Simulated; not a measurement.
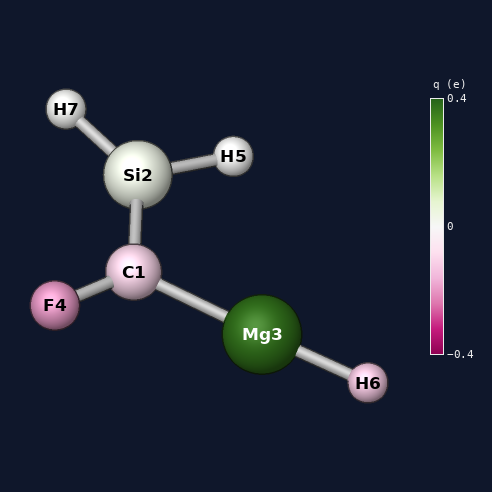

Atoms are coloured by their Mulliken charges. The computed structure is the end point of a PBE0-D4/def2-TZVP optimisation. No frequency run is at hand to confirm it as a minimum. Method: RKS PBE0-D4/def2-TZVP.

List the Mulliken charges.

```json
{"atom": "C1", "value (e)": "−0.10"}
{"atom": "Si2", "value (e)": "0.03"}
{"atom": "Mg3", "value (e)": "0.38"}
{"atom": "F4", "value (e)": "−0.20"}
{"atom": "H5", "value (e)": "0.00"}
{"atom": "H6", "value (e)": "−0.12"}
{"atom": "H7", "value (e)": "0.00"}
```

Mulliken values depend strongly on the basis set and can even reverse the polarity of a bond.

Timing: the PBE0-D4/def2-TZVP run behind this (7 atoms in its input) took 31 s on 2 threads of Arm Neoverse V1. The host was shared, so the time is rough. The program was a development build.
